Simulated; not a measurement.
Input file:

```
crystal:
  periodic: [false, false, false]
  atoms:
    - {symbol: C, position_ang: [-1.255743, 2.017576, -1.861492]}
    - {symbol: N, position_ang: [-1.369406, 0.846367, -1.029297]}
    - {symbol: C, position_ang: [-2.560016, 0.823370, -0.217899]}
    - {symbol: Sn, position_ang: [0.285377, -0.106599, -0.420209]}
    - {symbol: O, position_ang: [1.467627, -0.232655, -1.995838]}
    - {symbol: N, position_ang: [1.370999, 0.796704, 1.007399]}
    - {symbol: C, position_ang: [2.789958, 0.535352, 1.071948]}
    - {symbol: C, position_ang: [1.031586, 2.151667, 1.370808]}
    - {symbol: N, position_ang: [-0.354401, -1.873453, 0.283080]}
    - {symbol: C, position_ang: [-1.025341, -2.780354, -0.613899]}
    - {symbol: C, position_ang: [0.384204, -2.536681, 1.328381]}
    - {symbol: H, position_ang: [-1.244297, 2.957076, -1.284673]}
    - {symbol: H, position_ang: [-2.103960, 2.076680, -2.557645]}
    - {symbol: H, position_ang: [-0.342360, 1.977949, -2.459801]}
    - {symbol: H, position_ang: [-2.587618, -0.079407, 0.396773]}
    - {symbol: H, position_ang: [-2.641358, 1.694311, 0.453618]}
    - {symbol: H, position_ang: [-3.456860, 0.822336, -0.853161]}
    - {symbol: H, position_ang: [1.106902, -0.784858, -2.693591]}
    - {symbol: H, position_ang: [3.154069, 0.689341, 2.097058]}
    - {symbol: H, position_ang: [3.381485, 1.185121, 0.408742]}
    - {symbol: H, position_ang: [3.010536, -0.499166, 0.797353]}
    - {symbol: H, position_ang: [-0.045446, 2.318752, 1.287102]}
    - {symbol: H, position_ang: [1.538427, 2.908946, 0.750567]}
    - {symbol: H, position_ang: [1.312501, 2.345576, 2.414978]}
    - {symbol: H, position_ang: [-1.597191, -2.227755, -1.364852]}
    - {symbol: H, position_ang: [-1.737035, -3.407101, -0.058963]}
    - {symbol: H, position_ang: [-0.338108, -3.462430, -1.141531]}
    - {symbol: H, position_ang: [0.854678, -1.801887, 1.985901]}
    - {symbol: H, position_ang: [1.168863, -3.210687, 0.947096]}
    - {symbol: H, position_ang: [-0.293573, -3.144889, 1.943247]}
basis:
  gaussian: {orbitals: def2-TZVPP}
hamiltonian: {xc: pbe0, dispersion: d4}
output: {orbitals: {seedname: orbitals}}
```

Launched as:

```sh
dft run in.yaml --threads 11 --pin off --events-out ev --progress --plain --max-ram 174080MiB --backend cuda --devices 0, --max-vram 75GiB
```

Geometry: PBE0-D4/def2-TZVP; core potentials replace the inner electrons of Sn.

The calculation used an electronic-structure code, RKS PBE0-D4/def2-TZVPP.

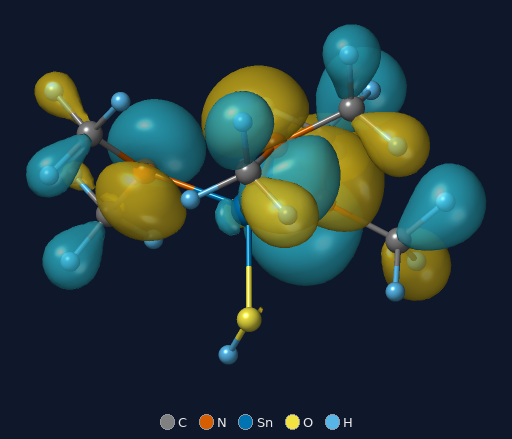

C6H19N3OSn. The HOMO at ±0.08 Å⁻³ᐟ² (yellow and cyan are the two phases), seen from one side.

### What is the character of this orbital?

By Hirshfeld shares it lies mainly on N2 (about 30 %), N6 (about 20 %), N9 (about 10 %) and Sn4 (about 5 %). Its energy is −5.97 eV.

The PBE0-D4/def2-TZVPP single point behind this (30 atoms in its input) needed 3.3 s on one NVIDIA H100 GPU, with 11 threads of AMD EPYC 7R13. The host was shared, and the program was a development build.
